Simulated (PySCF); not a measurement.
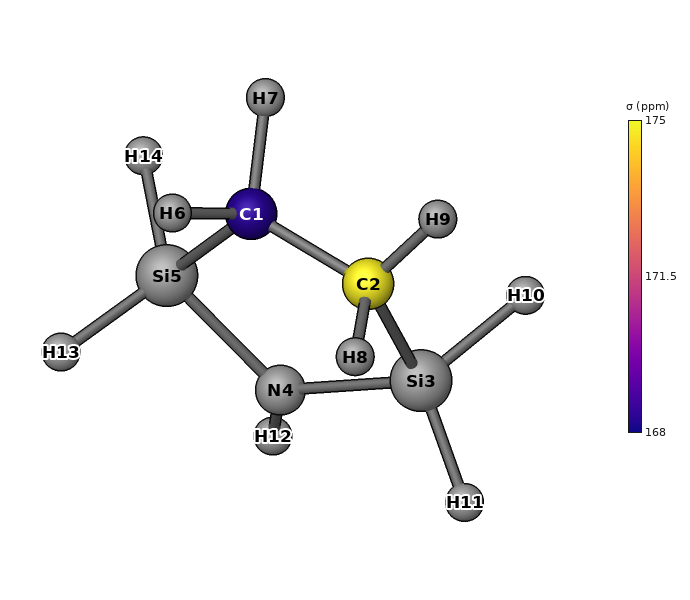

Atoms are coloured by their isotropic NMR shieldings (C only, the others grey). Geometry: a distorted geometry made from a computed GFN2-xTB structure, not a minimum. Properties computed with GIAO PBE0/pcSseg-1 NMR shielding, non-relativistic, gas phase (PySCF 2.14.0).

Give the isotropic NMR shieldings of the C atoms atom by atom.

```csv
atom,σ (ppm)
C1,168.3
C2,174.8
```

Time and hardware: the PBE0/pcSseg-1 NMR shielding run behind this (14 atoms in its input) needed 15 s of wall time on one thread (processor not recorded).
